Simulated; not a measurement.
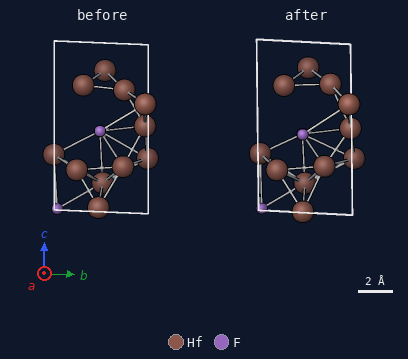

The structure of solid Hf₅F (a generated structure, set up in P1) (coarse preliminary run) before (left) and after (right) a relaxation, at one scale.

A ball-and-stick model of the cell of the calculation, seen along the a axis.

These are results of an electronic-structure code, DFT PBE, scalar-relativistic, plane waves, PAW, not measurements.

The input:
```yaml
crystal:
  lattice:
    - [0.0080379727, 1.7257e-06, 5.2024585812]
    - [5.5476267691, -0.1162947229, 0.0090068766]
    - [-0.2014283687, 10.0019549807, 3.3494e-06]
  atoms:
    - { symbol: Hf, position: [0.0172535083, 0.9939298931, 0.327883841] }
    - { symbol: Hf, position: [0.0112677602, 0.5401735315, 0.8373805082] }
    - { symbol: Hf, position: [0.0082191217, 0.5148040458, 0.1718084498] }
    - { symbol: Hf, position: [-0.0099587076, 0.9696785254, 0.6483427046] }
    - { symbol: Hf, position: [0.5707491111, 0.4700166014, 0.0245120685] }
    - { symbol: Hf, position: [0.4362205175, -0.0331592467, 0.5184896096] }
    - { symbol: Hf, position: [0.5018984306, 0.239484243, 0.2424047605] }
    - { symbol: Hf, position: [0.5051832664, 0.7470680092, 0.7269120042] }
    - { symbol: Hf, position: [0.4748416716, 0.7319018387, 0.2722886041] }
    - { symbol: Hf, position: [0.4586824036, 0.3087097284, 0.7447765122] }
    - { symbol: F, position: [0.0236292644, 1.0305698034, 0.0075155034] }
    - { symbol: F, position: [0.0020136522, 0.4868230269, 0.4776854339] }
basis:
  ecutwfc: 420
kpoints:
  mp_grid: { grid: [4, 4, 2] }
hamiltonian:
  xc: pbe
scf:
  occupations: { method: gaussian, width: 0.2 }
  lower_state_search: "off"
output:
  forces: true
  stress: true
  eigenvalues: true
relax:
  adjacent_minimum: "off"
  f_tol: 0.025
  max_steps: 60
  cell: { stress_tol: 0.25 }
```

Command:
```bash
dft run input.yaml --threads 1 --pin off --max-ram 2560MiB --backend cpu --events-out ev --progress --plain --runs-dir out
```

Q: What changed between the two?

A: The run was cut off at its time limit before the relaxation converged, so the last structure is only a point on the way. The largest move relative to the cell is that of Hf8, 0.38 Å along [0 1 1]. Largest moves by element: Hf 0.38 Å, F 0.20 Å. The drawn cell changes as follows: a 5.202 → 5.243 Å (+0.8 %), b 5.549 → 5.568 Å (+0.4 %), c 10.004 → 10.110 Å (+1.1 %), α 92.4° → 93.6°, β 90.0° → 90.6°, γ 89.8° → 89.5°; the volume changes by +2.1 %. Near-neighbour distances that change, for instance: Hf6–Hf8 2.484 → 2.881 Å, Hf5–Hf7 2.598 → 2.926 Å, Hf5–Hf8 3.423 → 3.097 Å, Hf1–Hf9 2.829 → 3.154 Å. The space group stays P1 (No. 1). After 2 geometry steps the energy has fallen by 2.829 eV per cell of the calculation. Largest force component: 3.2 eV/Å at the start, 1.3 eV/Å at the end. Pressure: 4.29 GPa at the start and 0.26 GPa at the end.

The PBE cell relaxation behind this (12 atoms in its input) was stopped at its time limit after 9.3 min of wall time on one thread of Arm Neoverse V1, with a peak memory of 0.96 GiB. The host was shared, and the program was a development build.
